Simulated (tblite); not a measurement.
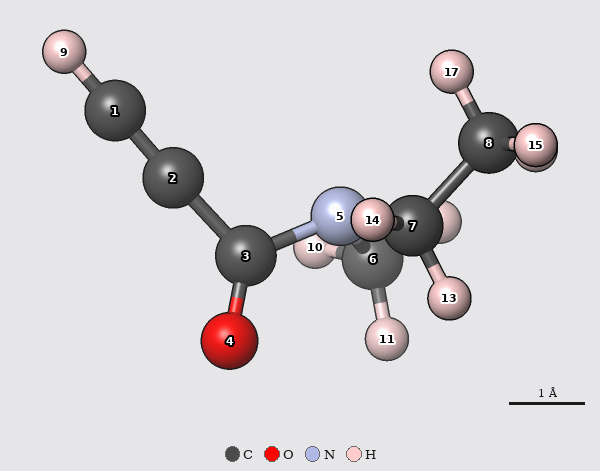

*The structure as given in the input (ball-and-stick view, seen at a tilt; atoms are numbered from 1 in the order of the input).*

Bond lengths as drawn: C–C 1.20 to 1.52 Å, C–H 1.05 to 1.10 Å, C–N 1.44 to 1.46 Å and C–O 1.20 Å.

## Saddle-point search, with input and output: C6H9NO

- system: C6H9NO, SMILES C#CC(=O)N(C)CC
- method: GFN2-xTB saddle search (eigenvector following) and harmonic vibrations, gas phase (tblite 0.8.0)

### Input file
```
{"job": {"xc": "GFN2-xTB", "basis": "xTB", "kind": "saddle"}, "charge": 0, "multiplicity": 1}
C      2.941751     0.206866     1.707083
C      2.289680    -0.053197     0.731999
C      1.464047    -0.343053    -0.410948
O      1.880127    -0.561303    -1.516319
N      0.078206    -0.321953    -0.034459
C     -0.523015    -1.631369    -0.222668
C     -0.637029     0.758940    -0.709916
C     -1.797587     1.251667     0.145933
H      3.514204     0.435715     2.558740
H      0.055880    -2.365314     0.337614
H     -0.557729    -1.933231    -1.278610
H     -1.534207    -1.611763     0.177019
H     -0.996941     0.445958    -1.702070
H      0.068926     1.582557    -0.854692
H     -2.229625     2.140766    -0.304739
H     -2.575237     0.498390     0.234271
H     -1.441452     1.500323     1.141763
```

The first line tells a small driver script what to run in tblite; the rest is the geometry in Å.

Run as:
```bash
OMP_NUM_THREADS=1 python <driver script> task.json out
```

### Output
```
step      E/eV     max force
  0    -662.08838   0.0314
  1    -662.09171   0.0955
  2    -662.08997   0.0199
  3    -662.09156   0.0463
  4    -662.09063   0.0121
  5    -662.09145   0.0094
  6    -662.09234   0.0119
  7    -662.09301   0.0269
  8    -662.09356   0.0235
  9    -662.09399   0.0509
 10    -662.09383   0.0081
 11    -662.09407   0.0088
 12    -662.09422   0.0149
 13    -662.09428   0.0099
 14    -662.09428   0.0022
lowest wavenumbers (cm-1): -128.1 52.1 113.6 151.0 178.6 189.3
```

### Trajectory as extended XYZ (Å, eV, eV/Å), 12 frames, from step=0 to step=14
```
17
Properties=species:S:1:pos:R:3:forces:R:3 step=0 energy=-662.08838
C     2.9418    0.2069    1.7071    0.0010   0.0020  -0.0180
C     2.2897   -0.0532    0.7320   -0.0190   0.0200   0.0150
C     1.4640   -0.3431   -0.4109    0.0100   0.0090   0.0060
O     1.8801   -0.5613   -1.5163   -0.0140  -0.0110   0.0080
N     0.0782   -0.3220   -0.0345    0.0200  -0.0060   0.0190
C    -0.5230   -1.6314   -0.2227   -0.0070   0.0170  -0.0050
C    -0.6370    0.7589   -0.7099    0.0160  -0.0030   0.0100
C    -1.7976    1.2517    0.1459   -0.0010   0.0050  -0.0060
H     3.5142    0.4357    2.5587    0.0030  -0.0140  -0.0140
H     0.0559   -2.3653    0.3376    0.0030   0.0040  -0.0070
H    -0.5577   -1.9332   -1.2786    0.0020  -0.0030  -0.0020
H    -1.5342   -1.6118    0.1770   -0.0190   0.0100  -0.0020
H    -0.9969    0.4460   -1.7021    0.0050  -0.0060   0.0070
H     0.0689    1.5826   -0.8547   -0.0060  -0.0030   0.0080
H    -2.2296    2.1408   -0.3047   -0.0200   0.0120  -0.0140
H    -2.5752    0.4984    0.2343    0.0140  -0.0240  -0.0100
H    -1.4415    1.5003    1.1418    0.0120  -0.0090   0.0030
17
Properties=species:S:1:pos:R:3:forces:R:3 step=1 energy=-662.09171
C     2.9952    0.1769    1.6909   -0.0450  -0.0160  -0.0690
C     2.3055   -0.0597    0.7350    0.0500   0.0230   0.0780
C     1.4617   -0.3350   -0.3977    0.0070   0.0030   0.0030
O     1.8639   -0.5528   -1.5085   -0.0060  -0.0010   0.0110
N     0.0790   -0.3040   -0.0096    0.0010   0.0010  -0.0010
C    -0.5285   -1.6106   -0.2015   -0.0020   0.0020   0.0010
C    -0.6295    0.7734   -0.6983   -0.0130   0.0160   0.0020
C    -1.8308    1.2351    0.1189    0.0110  -0.0060  -0.0060
H     3.5949    0.3843    2.5297   -0.0120  -0.0090  -0.0240
H     0.0399   -2.3467    0.3667   -0.0010   0.0030  -0.0030
H    -0.5514   -1.9142   -1.2575   -0.0010   0.0000   0.0030
H    -1.5449   -1.5844    0.1849    0.0000   0.0020   0.0000
H    -0.9470    0.4651   -1.7076    0.0100   0.0090   0.0300
H     0.0684    1.6102   -0.8058   -0.0210  -0.0150   0.0040
H    -2.2802    2.1064   -0.3514    0.0070  -0.0100   0.0000
H    -2.5847    0.4550    0.1882    0.0220   0.0120  -0.0040
H    -1.5116    1.5010    1.1238   -0.0090  -0.0150  -0.0250
17
Properties=species:S:1:pos:R:3:forces:R:3 step=2 energy=-662.08997
C     2.9618    0.1943    1.7014    0.0110   0.0030   0.0030
C     2.2942   -0.0554    0.7345   -0.0180   0.0060  -0.0060
C     1.4624   -0.3374   -0.4053    0.0040   0.0040   0.0030
O     1.8736   -0.5513   -1.5134   -0.0060  -0.0060   0.0030
N     0.0777   -0.3146   -0.0252    0.0100  -0.0030   0.0110
C    -0.5245   -1.6235   -0.2150   -0.0050   0.0070  -0.0020
C    -0.6362    0.7632   -0.7074    0.0120  -0.0050   0.0060
C    -1.8086    1.2461    0.1368   -0.0060   0.0030  -0.0030
H     3.5452    0.4128    2.5480    0.0060  -0.0070  -0.0040
H     0.0451   -2.3561    0.3566    0.0000   0.0030  -0.0050
H    -0.5447   -1.9303   -1.2700    0.0000   0.0000   0.0020
H    -1.5416   -1.5992    0.1697   -0.0060   0.0050  -0.0010
H    -0.9833    0.4487   -1.7032    0.0020  -0.0050  -0.0040
H     0.0659    1.5912   -0.8431    0.0030   0.0040   0.0060
H    -2.2480    2.1287   -0.3197   -0.0130   0.0070  -0.0090
H    -2.5768    0.4828    0.2207    0.0010  -0.0160  -0.0060
H    -1.4622    1.5000    1.1346    0.0050  -0.0010   0.0080
17
Properties=species:S:1:pos:R:3:forces:R:3 step=3 energy=-662.09156
C     2.9916    0.1772    1.6932   -0.0210  -0.0080  -0.0340
C     2.3025   -0.0582    0.7373    0.0240   0.0110   0.0380
C     1.4610   -0.3333   -0.3969    0.0030   0.0020   0.0030
O     1.8654   -0.5489   -1.5073   -0.0030  -0.0020   0.0030
N     0.0778   -0.3050   -0.0113    0.0010   0.0010   0.0020
C    -0.5274   -1.6125   -0.2047    0.0000   0.0040   0.0010
C    -0.6321    0.7714   -0.7003   -0.0040   0.0070   0.0010
C    -1.8271    1.2378    0.1219    0.0010   0.0020  -0.0040
H     3.5903    0.3835    2.5325   -0.0040  -0.0050  -0.0120
H     0.0384   -2.3471    0.3675    0.0020  -0.0010   0.0010
H    -0.5442   -1.9176   -1.2603   -0.0010   0.0000  -0.0020
H    -1.5459   -1.5866    0.1757   -0.0040   0.0020   0.0030
H    -0.9557    0.4599   -1.7058    0.0060   0.0040   0.0110
H     0.0658    1.6065   -0.8152   -0.0080  -0.0050   0.0040
H    -2.2799    2.1062   -0.3502    0.0050  -0.0090   0.0020
H    -2.5796    0.4578    0.2012    0.0090   0.0050  -0.0040
H    -1.5009    1.5089    1.1227   -0.0070  -0.0090  -0.0120
17
Properties=species:S:1:pos:R:3:forces:R:3 step=5 energy=-662.09145
C     2.9897    0.1776    1.6940   -0.0020  -0.0020  -0.0070
C     2.3011   -0.0578    0.7381    0.0040   0.0030   0.0080
C     1.4607   -0.3324   -0.3968    0.0010   0.0010   0.0020
O     1.8660   -0.5462   -1.5072   -0.0010  -0.0020  -0.0010
N     0.0772   -0.3055   -0.0122    0.0010   0.0010   0.0020
C    -0.5269   -1.6133   -0.2059    0.0010   0.0050   0.0010
C    -0.6334    0.7704   -0.7014    0.0000   0.0020   0.0010
C    -1.8253    1.2389    0.1234   -0.0020   0.0020  -0.0020
H     3.5878    0.3835    2.5335    0.0020  -0.0020  -0.0040
H     0.0370   -2.3470    0.3695    0.0030  -0.0020   0.0030
H    -0.5397   -1.9201   -1.2609   -0.0010   0.0000  -0.0040
H    -1.5468   -1.5871    0.1706   -0.0060   0.0020   0.0040
H    -0.9600    0.4572   -1.7051    0.0040   0.0020   0.0020
H     0.0645    1.6047   -0.8201   -0.0010   0.0000   0.0040
H    -2.2782    2.1074   -0.3480    0.0010  -0.0050   0.0000
H    -2.5780    0.4598    0.2056    0.0020   0.0000  -0.0040
H    -1.4958    1.5099    1.1229   -0.0050  -0.0040  -0.0050
17
Properties=species:S:1:pos:R:3:forces:R:3 step=6 energy=-662.09234
C     3.0086    0.1693    1.6856   -0.0030  -0.0020  -0.0070
C     2.3086   -0.0603    0.7367    0.0050   0.0010   0.0060
C     1.4605   -0.3320   -0.3931    0.0010   0.0000   0.0000
O     1.8597   -0.5494   -1.5051   -0.0010   0.0000   0.0020
N     0.0785   -0.2993   -0.0028    0.0000   0.0010  -0.0010
C    -0.5295   -1.6058   -0.1952   -0.0010   0.0000   0.0010
C    -0.6285    0.7769   -0.6951   -0.0030   0.0040   0.0000
C    -1.8389    1.2310    0.1107    0.0020  -0.0040   0.0010
H     3.6156    0.3706    2.5198    0.0010  -0.0010  -0.0030
H     0.0380   -2.3419    0.3738    0.0000   0.0010   0.0000
H    -0.5507   -1.9096   -1.2511   -0.0010   0.0010   0.0020
H    -1.5465   -1.5792    0.1895    0.0010   0.0010   0.0020
H    -0.9346    0.4698   -1.7075    0.0040   0.0040   0.0070
H     0.0662    1.6167   -0.7937   -0.0050  -0.0030   0.0030
H    -2.2870    2.1011   -0.3621    0.0000   0.0000   0.0000
H    -2.5893    0.4474    0.1707    0.0050   0.0040  -0.0050
H    -1.5308    1.4948    1.1190   -0.0060  -0.0050  -0.0090
17
Properties=species:S:1:pos:R:3:forces:R:3 step=7 energy=-662.09301
C     3.0228    0.1645    1.6775   -0.0020  -0.0010  -0.0050
C     2.3155   -0.0628    0.7335    0.0030   0.0010   0.0030
C     1.4608   -0.3328   -0.3917    0.0010   0.0000  -0.0010
O     1.8542   -0.5540   -1.5051   -0.0020   0.0000   0.0040
N     0.0804   -0.2944    0.0044    0.0000   0.0000  -0.0020
C    -0.5320   -1.5995   -0.1843   -0.0020  -0.0010   0.0010
C    -0.6234    0.7826   -0.6899   -0.0050   0.0040   0.0010
C    -1.8500    1.2232    0.0991   -0.0010  -0.0090   0.0070
H     3.6358    0.3639    2.5078    0.0000  -0.0010  -0.0030
H     0.0409   -2.3377    0.3767   -0.0020   0.0020  -0.0020
H    -0.5655   -1.9009   -1.2407   -0.0010   0.0020   0.0050
H    -1.5444   -1.5724    0.2123    0.0050   0.0000   0.0000
H    -0.9110    0.4821   -1.7100    0.0050   0.0050   0.0120
H     0.0683    1.6271   -0.7695   -0.0090  -0.0070   0.0030
H    -2.2872    2.1019   -0.3682    0.0010  -0.0040   0.0050
H    -2.6029    0.4397    0.1297    0.0180   0.0170  -0.0050
H    -1.5623    1.4696    1.1183   -0.0090  -0.0080  -0.0240
17
Properties=species:S:1:pos:R:3:forces:R:3 step=8 energy=-662.09356
C     3.0376    0.1592    1.6695   -0.0040  -0.0020  -0.0070
C     2.3224   -0.0650    0.7307    0.0050   0.0010   0.0060
C     1.4610   -0.3336   -0.3898    0.0010   0.0000  -0.0010
O     1.8486   -0.5590   -1.5043   -0.0020   0.0000   0.0040
N     0.0822   -0.2893    0.0120    0.0000   0.0000  -0.0030
C    -0.5347   -1.5929   -0.1735   -0.0020  -0.0020   0.0000
C    -0.6184    0.7885   -0.6842   -0.0060   0.0050   0.0000
C    -1.8611    1.2152    0.0869    0.0020  -0.0080   0.0060
H     3.6570    0.3562    2.4956   -0.0010  -0.0010  -0.0030
H     0.0436   -2.3336    0.3784   -0.0020   0.0020  -0.0020
H    -0.5810   -1.8910   -1.2303   -0.0010   0.0010   0.0060
H    -1.5422   -1.5655    0.2355    0.0050   0.0000  -0.0010
H    -0.8869    0.4951   -1.7117    0.0040   0.0050   0.0130
H     0.0697    1.6377   -0.7445   -0.0100  -0.0080   0.0020
H    -2.2899    2.1006   -0.3755    0.0010  -0.0030   0.0030
H    -2.6138    0.4310    0.0899    0.0170   0.0150  -0.0040
H    -1.5941    1.4464    1.1152   -0.0080  -0.0070  -0.0210
17
Properties=species:S:1:pos:R:3:forces:R:3 step=10 energy=-662.09383
C     3.0452    0.1565    1.6649    0.0010   0.0000   0.0000
C     2.3261   -0.0663    0.7289   -0.0010   0.0000  -0.0010
C     1.4610   -0.3340   -0.3889    0.0000   0.0000   0.0000
O     1.8454   -0.5616   -1.5041    0.0000  -0.0010  -0.0010
N     0.0833   -0.2865    0.0161    0.0000   0.0000   0.0010
C    -0.5363   -1.5892   -0.1672    0.0000   0.0000   0.0000
C    -0.6156    0.7919   -0.6809    0.0020   0.0000   0.0000
C    -1.8666    1.2105    0.0798    0.0020   0.0020  -0.0020
H     3.6679    0.3524    2.4887    0.0010   0.0000   0.0000
H     0.0450   -2.3313    0.3794    0.0010   0.0000   0.0010
H    -0.5903   -1.8856   -1.2239   -0.0010   0.0000   0.0000
H    -1.5406   -1.5615    0.2491   -0.0010   0.0000   0.0010
H    -0.8736    0.5027   -1.7118    0.0010  -0.0010  -0.0030
H     0.0697    1.6434   -0.7306    0.0020   0.0020   0.0010
H    -2.2906    2.1003   -0.3781    0.0000   0.0020  -0.0020
H    -2.6185    0.4268    0.0662   -0.0050  -0.0050  -0.0030
H    -1.6116    1.4313    1.1125   -0.0010   0.0000   0.0080
17
Properties=species:S:1:pos:R:3:forces:R:3 step=11 energy=-662.09407
C     3.0544    0.1535    1.6590    0.0000   0.0000  -0.0010
C     2.3308   -0.0689    0.7262    0.0010   0.0000   0.0010
C     1.4612   -0.3346   -0.3885    0.0000   0.0000   0.0000
O     1.8413   -0.5633   -1.5050    0.0000   0.0000   0.0010
N     0.0848   -0.2831    0.0209    0.0000   0.0000   0.0000
C    -0.5381   -1.5849   -0.1586   -0.0010   0.0000   0.0000
C    -0.6121    0.7958   -0.6774   -0.0010   0.0010   0.0000
C    -1.8737    1.2048    0.0713   -0.0020  -0.0020   0.0030
H     3.6808    0.3489    2.4801    0.0000   0.0000  -0.0010
H     0.0469   -2.3282    0.3825    0.0000   0.0000   0.0000
H    -0.6010   -1.8803   -1.2152    0.0000   0.0010   0.0010
H    -1.5388   -1.5563    0.2662    0.0010   0.0000   0.0000
H    -0.8572    0.5116   -1.7131    0.0010   0.0010   0.0030
H     0.0707    1.6503   -0.7140   -0.0020  -0.0010   0.0010
H    -2.2885    2.1029   -0.3791    0.0000  -0.0030   0.0020
H    -2.6276    0.4231    0.0332    0.0060   0.0060  -0.0010
H    -1.6339    1.4087    1.1115   -0.0030  -0.0020  -0.0080
17
Properties=species:S:1:pos:R:3:forces:R:3 step=12 energy=-662.09422
C     3.0653    0.1494    1.6527   -0.0020  -0.0010  -0.0030
C     2.3360   -0.0709    0.7238    0.0020   0.0010   0.0020
C     1.4614   -0.3351   -0.3872    0.0010   0.0000  -0.0010
O     1.8368   -0.5667   -1.5047   -0.0010   0.0000   0.0020
N     0.0863   -0.2791    0.0266    0.0000   0.0000  -0.0020
C    -0.5402   -1.5797   -0.1500   -0.0010  -0.0010   0.0000
C    -0.6082    0.8005   -0.6729   -0.0030   0.0030   0.0000
C    -1.8818    1.1984    0.0616    0.0000  -0.0050   0.0040
H     3.6964    0.3432    2.4706    0.0000   0.0000  -0.0010
H     0.0490   -2.3250    0.3839   -0.0020   0.0010  -0.0010
H    -0.6137   -1.8727   -1.2065    0.0000   0.0010   0.0030
H    -1.5367   -1.5508    0.2849    0.0030   0.0000  -0.0010
H    -0.8386    0.5220   -1.7138    0.0010   0.0030   0.0070
H     0.0712    1.6584   -0.6947   -0.0060  -0.0050   0.0000
H    -2.2902    2.1020   -0.3837    0.0000  -0.0020   0.0020
H    -2.6346    0.4169    0.0013    0.0110   0.0100   0.0000
H    -1.6584    1.3892    1.1081   -0.0030  -0.0030  -0.0140
17
Properties=species:S:1:pos:R:3:forces:R:3 step=14 energy=-662.09428
C     3.0747    0.1459    1.6471    0.0000   0.0000   0.0000
C     2.3405   -0.0726    0.7218    0.0000   0.0000   0.0000
C     1.4614   -0.3356   -0.3860    0.0000   0.0000   0.0000
O     1.8328   -0.5695   -1.5043    0.0000   0.0000   0.0000
N     0.0876   -0.2756    0.0316    0.0000   0.0000   0.0000
C    -0.5422   -1.5751   -0.1423    0.0000   0.0000   0.0000
C    -0.6049    0.8046   -0.6688    0.0000   0.0000   0.0000
C    -1.8885    1.1927    0.0528   -0.0010   0.0000   0.0010
H     3.7099    0.3382    2.4621    0.0000   0.0000   0.0000
H     0.0505   -2.3222    0.3851    0.0000   0.0000   0.0000
H    -0.6249   -1.8659   -1.1986    0.0000   0.0000   0.0000
H    -1.5347   -1.5457    0.3013    0.0000   0.0000   0.0000
H    -0.8224    0.5313   -1.7137    0.0000   0.0000   0.0000
H     0.0709    1.6653   -0.6778    0.0000   0.0000   0.0000
H    -2.2917    2.1012   -0.3870    0.0000  -0.0010   0.0010
H    -2.6395    0.4117   -0.0273    0.0010   0.0020   0.0000
H    -1.6796    1.3713    1.1042   -0.0010   0.0000  -0.0020
```

### Results in brief

```csv
quantity,value
outcome,converged
total energy,−662.0943 eV
point group,C1
hardware,"1 CPU thread, shared host"
wall time,5.8 s
peak memory,0.2 GiB
```

Hardware used: one thread of Arm Neoverse N1. The machine was shared with other jobs.
